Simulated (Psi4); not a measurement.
# NH2 (SMILES [NH2]) at CASSCF(5,4)/6-31G(d,p) (Cartesian functions, nat orbs yes)

Aim: the energy change on altering one bond length of NH2 at CASSCF(5,4)/6-31G** (Cartesian functions, nat orbs yes), from 2 runs. 

Program for the calculation: Psi4 1.11.

6 further runs of the same task are left out: 3 that didn't finish, 3 set aside as unsound or not needed.

## Step 1: Starting point

NH2: 3 atoms, total charge 0, spin state doublet. SMILES: `[NH2]`. The shape is that of a GFN2-xTB optimisation.

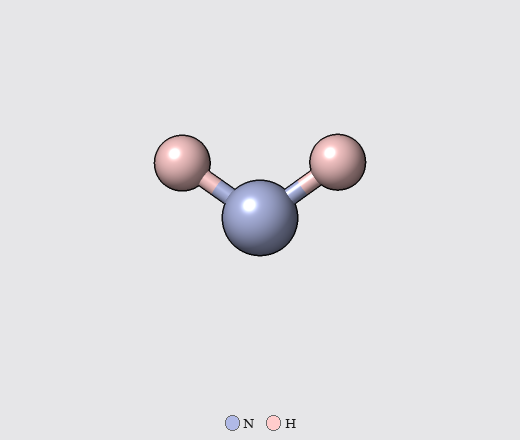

The structure, seen from a chosen angle (nitrogen light blue, hydrogen pink).

## Step 2: A single-point energy at CASSCF(5,4)/6-31G(d,p) (Cartesian functions, nat orbs yes)

The input, h2n.json:

```json
{
  "schema_name": "qcschema_input",
  "schema_version": 1,
  "molecule": {
    "schema_name": "qcschema_molecule",
    "schema_version": 2,
    "symbols": ["N", "H", "H"],
    "geometry": [0.58048607, -0.344327, 0.28618012, 0.29400359, 1.55006675, 0.33030523, -0.87448966, -1.20572086, -0.61646646],
    "molecular_charge": 0,
    "molecular_multiplicity": 2,
    "fix_symmetry": "c1"
  },
  "driver": "energy",
  "model": {
    "method": "casscf",
    "basis": "6-31G**"
  },
  "keywords": {
    "reference": "rohf",
    "scf_type": "pk",
    "restricted_docc": [2],
    "mcscf_type": "conv",
    "mcscf_algorithm": "ts",
    "mcscf_maxiter": 60,
    "active": [4],
    "nat_orbs": true
  }
}
```

Launch:

```bash
$ psi4 --qcschema h2n.json -n 1 --memory 1600MB
```

stdout:

```text
Psi4 1.11 release

   => Loading Basis Set <=

    Name: 6-31G**
    Role: ORBITAL
    Keyword: BASIS

         ---------------------------------------------------------
                                   SCF
                             ROHF Reference
                        1 Threads,   1525 MiB Core
         ---------------------------------------------------------

  ==> Geometry <==

    Molecular point group: c1
    Full point group: Cs

    Geometry (in Bohr), charge = 0, multiplicity = 2:

       Center              X                  Y                   Z               Mass
    ------------   -----------------  -----------------  -----------------  -----------------
         N            0.122002821358    -0.065277616019    -0.000000000000    14.003074004430
         H           -0.106836711053     1.837451840610     0.000000000000     1.007825032230
         H           -1.588313222312    -0.930461779122     0.000000000000     1.007825032230

  Running in c1 symmetry.

  Rotational constants: A =     28.25422  B =     12.12085  C =      8.48210 [cm^-1]
  Rotational constants: A = 847040.16231  B = 363374.01474  C = 254286.83029 [MHz]
  Nuclear repulsion =    7.623248643408305

  Charge       = 0
  Multiplicity = 2
  Electrons    = 9
  Nalpha       = 5
  Nbeta        = 4

  ==> Algorithm <==

  SCF Algorithm Type is PK.
  DIIS enabled.
  MOM disabled.
  Fractional occupation disabled.
  Guess Type is SAD.
  Energy threshold   = 1.00e-08
  Density threshold  = 1.00e-08
  Integral threshold = 1.00e-12

  ==> Primary Basis <==

  Basis Set: 6-31G**
    Blend: 6-31G**
    Number of shells: 12
    Number of basis functions: 25
    Number of Cartesian functions: 25
    Spherical Harmonics?: false
    Max angular momentum: 2

  ==> Integral Setup <==

  Using in-core PK algorithm.
   Calculation information:
      Number of atoms:                   3
      Number of AO shells:              12
      Number of primitives:             25
      Number of atomic orbitals:        25
      Number of basis functions:        25

      Integral cutoff                 1.00e-12
      Number of threads:                 1

  Performing in-core PK
  Using 105950 doubles for integral storage.
  We computed 3081 shell quartets total.
  Whereas there are 3081 unique shell quartets.

  ==> DiskJK: Disk-Based J/K Matrices <==

    J tasked:                  Yes
    K tasked:                  Yes
    wK tasked:                  No
    Memory [MiB]:             1144
    Schwarz Cutoff:          1E-12

  Minimum eigenvalue in the overlap matrix is 2.8220415860E-02.
  Reciprocal condition number of the overlap matrix is 5.8739941096E-03.
    Using symmetric orthogonalization.

  ==> Pre-Iterations <==

  SCF Guess: Superposition of Atomic Densities via on-the-fly atomic UHF (no occupation information).

   -------------------------
    Irrep   Nso     Nmo
   -------------------------
     A         25      25
   -------------------------
    Total      25      25
   -------------------------

  ==> Iterations <==

                        Total Energy        Delta E     RMS |[F,P]|

   @ROHF iter SAD:   -54.86806488198854   -5.48681e+01   0.00000e+00
   @ROHF iter   1:   -55.53385266984679   -6.65788e-01   6.21879e-03 DIIS
   @ROHF iter   2:   -55.55655018005329   -2.26975e-02   2.56306e-03 DIIS
   @ROHF iter   3:   -55.55945890380264   -2.90872e-03   4.72081e-04 DIIS
   @ROHF iter   4:   -55.55970135319876   -2.42449e-04   1.30689e-04 DIIS
   @ROHF iter   5:   -55.55971728239277   -1.59292e-05   2.28256e-05 DIIS
   @ROHF iter   6:   -55.55971816975125   -8.87358e-07   4.01674e-06 DIIS
   @ROHF iter   7:   -55.55971820702663   -3.72754e-08   7.46201e-07 DIIS
   @ROHF iter   8:   -55.55971820811199   -1.08535e-09   9.33580e-08 DIIS
   @ROHF iter   9:   -55.55971820812363   -1.16458e-11   9.12755e-09 DIIS
  Energy and wave function converged.

  ==> Post-Iterations <==

    Orbital Energies [Eh]
    ---------------------

    Doubly Occupied:

       1A    -15.575553     2A     -1.097167     3A     -0.645529
       4A     -0.466129

    Singly Occupied:

       5A     -0.161011

    Virtual:

       6A      0.230979     7A      0.312882     8A      0.913175
       9A      0.948897    10A      0.954029    11A      1.037306
      12A      1.146913    13A      1.222095    14A      1.744471
      15A      1.796879    16A      1.885890    17A      2.402537
      18A      2.433685    19A      2.671297    20A      2.839551
      21A      2.911709    22A      3.227989    23A      3.619541
      24A      3.786236    25A      4.103286

    Final Occupation by Irrep:
              A
    DOCC [     4 ]
    SOCC [     1 ]
    NA   [     5 ]
    NB   [     4 ]

  @ROHF Final Energy:   -55.55971820812363

   => Energetics <=

    Nuclear Repulsion Energy =              7.6232486434083047
    One-Electron Energy =                 -90.3005435668590906
    Two-Electron Energy =                  27.1175767153271536
    Total Energy =                        -55.5597182081236340

Computation Completed

Properties will be evaluated at   0.000000,   0.000000,   0.000000 [a0]

Properties computed using the SCF density matrix

 Multipole Moments:

 ------------------------------------------------------------------------------------
     Multipole            Electronic (a.u.)      Nuclear  (a.u.)        Total (a.u.)
 ------------------------------------------------------------------------------------

 L = 1.  Multiply by 2.5417464519 to convert [e a0] to [Debye]
 Dipole X            :          0.1360172           -0.8411302           -0.7051130
 Dipole Y            :         -0.0726813            0.4500467            0.3773654
 Dipole Z            :         -0.0000000            0.0000000           -0.0000000
 Magnitude           :                                                    0.7997431

 ------------------------------------------------------------------------------------

	total time  =          0 seconds =       0.00 minutes
 MINTS: Wrapper to libmints.

   Calculation information:
      Number of threads:                 1
      Number of atoms:                   3
      Number of AO shells:              12
      Number of SO shells:              12
      Number of primitives:             25
      Number of atomic orbitals:        25
      Number of basis functions:        25

      Number of irreps:                  1
      Integral cutoff                 1.00e-12
      Number of functions per irrep: [  25 ]

 OEINTS: Overlap, kinetic, potential, dipole, and quadrupole integrals
         stored in file 35.

      Computing two-electron integrals...done
      Computed 26107 non-zero two-electron integrals.
        Stored in file 33.

 MINTS: Wrapper to libmints.

   Calculation information:
      Number of threads:                 1
      Number of atoms:                   3
      Number of AO shells:              12
      Number of SO shells:              12
      Number of primitives:             25
      Number of atomic orbitals:        25
      Number of basis functions:        25

      Number of irreps:                  1
      Integral cutoff                 1.00e-12
      Number of functions per irrep: [  25 ]

 OEINTS: Overlap, kinetic, potential, dipole, and quadrupole integrals
         stored in file 35.

      Computing two-electron integrals...done
      Computed 26107 non-zero two-electron integrals.
        Stored in file 33.

         ---------------------------------------------------------
                Multi-Configurational Self-Consistent Field
                            (a 'D E T C I' module)

         ---------------------------------------------------------

Warning: iopen=0,opentype!=closed. Making iopen=1

   ==> Parameters <==

    EX LEVEL       =        5      H0 BLOCKSIZE  =     1000
    VAL EX LEVEL   =        0      H0 GUESS SIZE =     1000
    H0COUPLINGSIZE =        0      H0 COUPLING   =       NO
    MAXITER        =       12      NUM PRINT     =       20
    NUM ROOTS      =        1      ICORE         =        1
    PRINT LVL      =        1      FCI           =      YES
    R CONV         = 1.00e-07      MIXED         =      YES
    E CONV         = 1.00e-06      MIXED4        =      YES
    R4S            =       NO      REPL OTF      =       NO
    DIAG METHOD    =      SEM      FOLLOW ROOT   =        0
    PRECONDITIONER = DAVIDSON      UPDATE        = DAVIDSON
    S              =   0.5000      Ms0           =       NO
    GUESS VECTOR   =  H0BLOCK      OPENTYPE      = HIGHSPIN
    COLLAPSE SIZE  =        1      HD AVG        = EVANGELISTI
    MAX NUM VECS   =       13      REF SYM       =     AUTO
    IOPEN        =      YES

    EX ALLOW       =  1  1  1  1  1
    STATE AVERAGE  =  0(1.00)

   ==> CI Orbital and Space information <==

   ------------------------------------
               Space    Total     A
   ------------------------------------
                 Nso       25    25
                 Nmo       25    25
               Ndocc        4     4
               Nsocc        1     1
   ------------------------------------
               MCSCF Spaces
   ------------------------------------
         Frozen DOCC        0     0
     Restricted DOCC        2     2
              Active        4     4
     Restricted UOCC       19    19
         Frozen UOCC        0     0
   ------------------------------------

   ==> Setting up CI strings <==

    There are 4 alpha and 6 beta strings
    The CI space requires 24 (2.40E+01) determinants and 1 blocks

   ==> Setting up MCSCF integrals <==

  Using in-core PK algorithm.
   Calculation information:
      Number of atoms:                   3
      Number of AO shells:              12
      Number of primitives:             25
      Number of atomic orbitals:        25
      Number of basis functions:        25

      Integral cutoff                 1.00e-12
      Number of threads:                 1

  Performing in-core PK
  Using 105950 doubles for integral storage.
  We computed 3081 shell quartets total.
  Whereas there are 3081 unique shell quartets.

  ==> DiskJK: Disk-Based J/K Matrices <==

    J tasked:                  Yes
    K tasked:                  Yes
    wK tasked:                  No
    Memory [MiB]:             1220
    Schwarz Cutoff:          1E-12

   ==> Starting MCSCF iterations <==

        Iter         Total Energy       Delta E   Orb RMS    CI RMS  NCI NORB
   @MCSCF  1:    -55.560679357174   -9.6115e-04  5.01e-04  2.10e-13    1    1  Initial CI
   @MCSCF  2:    -55.569129073947   -8.4497e-03  3.07e-03  1.00e-07    4    1  TS
   @MCSCF  3:    -55.573996096295   -4.8670e-03  1.74e-03  7.70e-07    4    1  TS
   @MCSCF  4:    -55.574495392165   -4.9930e-04  5.57e-04  6.08e-07    4    1  TS, DIIS
   @MCSCF  5:    -55.574578326317   -8.2934e-05  2.59e-04  1.18e-08    5    1  TS, DIIS
   @MCSCF  6:    -55.574609335197   -3.1009e-05  1.96e-04  2.55e-07    5    1  TS, DIIS
   @MCSCF  7:    -55.574639499197   -3.0164e-05  1.86e-04  2.03e-08    6    1  TS, DIIS
   @MCSCF  8:    -55.574642652507   -3.1533e-06  1.93e-04  3.87e-08    5    1  TS, DIIS
   @MCSCF  9:    -55.574624273160    1.8379e-05  6.36e-05  2.23e-08    6    1  TS, DIIS
   @MCSCF 10:    -55.574624552039   -2.7888e-07  2.02e-05  5.75e-09    6    1  TS, DIIS
   @MCSCF 11:    -55.574624585384   -3.3345e-08  5.49e-06  4.57e-10    6    1  TS, DIIS

          @MCSCF has converged!

   @MCSCF Final Energy:  -55.574624585384043

   Computing CI Natural Orbitals

   ==> Starting CI iterations <==

    H0 Block Eigenvalue = -55.57462459

    Simultaneous Expansion Method (Block Davidson Method)
    Using 1 initial trial vectors

     Iter   Root       Total Energy       Delta E      C RMS

   @CI  0:     0    -55.574624585384   -9.0376E+00   9.7266E-15
    Warning: Norm of correction (root 0) is < 1.0E-13
   @CI  1:     0    -55.574624585384   0.0000E+00   7.6284E-14 c

   ==> Energetics <==

    SCF energy =          -55.559718208123634
    Total MCSCF energy =  -55.574624585384043

   ==> MCSCF root 0 information <==

    MCSCF Root 0 energy =   -55.574624585384043

   Active Space Natural occupation numbers:

         A   1.997562         A   1.988371         A   1.000000
         A   0.014068

   The 20 most important determinants:

    *   1   -0.996013  (    0,    0)  3AX 4AX 5AA
    *   2   -0.069935  (    2,    3)  3AX 5AA 6AX
    *   3    0.035097  (    1,    1)  3AX 4AA 5AB 6AA
    *   4   -0.034917  (    3,    4)  4AX 5AA 6AX
    *   5    0.017548  (    2,    0)  3AX 4AB 5AA 6AA
    *   6    0.017548  (    0,    3)  3AX 4AA 5AA 6AB
    *   7   -0.000003  (    1,    2)  3AA 4AX 5AB 6AA
    *   8   -0.000002  (    3,    0)  3AB 4AX 5AA 6AA
    *   9   -0.000002  (    0,    4)  3AA 4AX 5AA 6AB
    *  10   -0.000001  (    3,    3)  3AB 4AA 5AA 6AX
    *  11   -0.000001  (    2,    4)  3AA 4AB 5AA 6AX
    *  12    0.000000  (    1,    5)  3AA 4AA 5AB 6AX

Properties will be evaluated at   0.000000,   0.000000,   0.000000 [a0]

Properties computed using the CASSCF density matrix

 Multipole Moments:

 ------------------------------------------------------------------------------------
     Multipole            Electronic (a.u.)      Nuclear  (a.u.)        Total (a.u.)
 ------------------------------------------------------------------------------------

 L = 1.  Multiply by 2.5417464519 to convert [e a0] to [Debye]
 Dipole X            :          0.1450796           -0.8411302           -0.6960506
 Dipole Y            :         -0.0775391            0.4500467            0.3725077
 Dipole Z            :         -0.0000000            0.0000000           -0.0000000
 Magnitude           :                                                    0.7894608

 ------------------------------------------------------------------------------------

    Psi4 run time: 0:00:00.33
```

The result, in JSON:

```text
{
 "driver": "energy",
 "model": {
  "method": "casscf",
  "basis": "6-31G**"
 },
 "success": true,
 "return_result": -55.57462458538404,
 "properties": {
  "calcinfo_nbasis": 25,
  "calcinfo_nmo": 25,
  "calcinfo_nalpha": 5,
  "calcinfo_nbeta": 4,
  "calcinfo_natom": 3,
  "nuclear_repulsion_energy": 7.623248643408305,
  "return_energy": -55.57462458538404,
  "scf_one_electron_energy": -90.30054356685909,
  "scf_two_electron_energy": 27.117576715327154,
  "scf_dipole_moment": [-0.7051129793457837, 0.3773654010148477, -3.500854970684149e-16],
  "scf_total_energy": -55.559718208123634,
  "scf_iterations": 9
 }
}
```

Run time: 1 s. Hardware: 1 thread of Intel Xeon 6975P-C (Granite Rapids), shared host; peak memory 0.16 GiB.

(Part 1 of 2 ends here.)
